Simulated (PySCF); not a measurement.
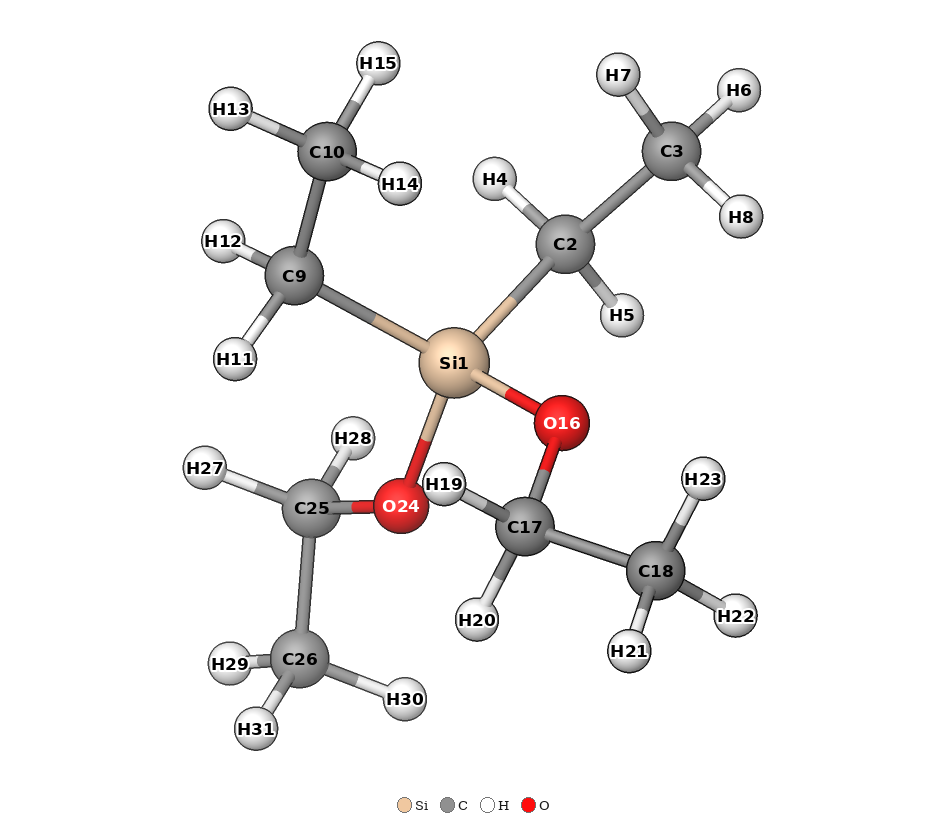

The computed structure is the end point of a PBE0-D3(BJ)/def2-SVP optimisation. No frequency run is at hand to confirm it as a minimum. Properties computed with delta-SCF UKS SCAN, pcX-2 on the ionised atom (unc-x2c-TZVPall on a metal), pcseg-1 elsewhere, spin-free X2C (PySCF 2.14.0).

Give the core-electron binding energies (to vacuum; p and d levels without spin–orbit splitting) of Si1 1s, Si1 2p, C2 1s, C3 1s, O16 1s, C17 1s, C18 1s.

| atom | level | binding energy (eV) |
| --- | --- | --- |
| Si1 | 1s | 1846.6 |
| Si1 | 2p | 106.8 |
| C2 | 1s | 289.8 |
| C3 | 1s | 290.3 |
| O16 | 1s | 537.3 |
| C17 | 1s | 291.9 |
| C18 | 1s | 290.4 |

Timing: the PySCF run behind this (31 atoms in its input) took 3.3 min of wall time on 2 threads of AMD EPYC 7R43, with a peak memory of 1.8 GiB. The host was shared with other jobs, which can slow a run.
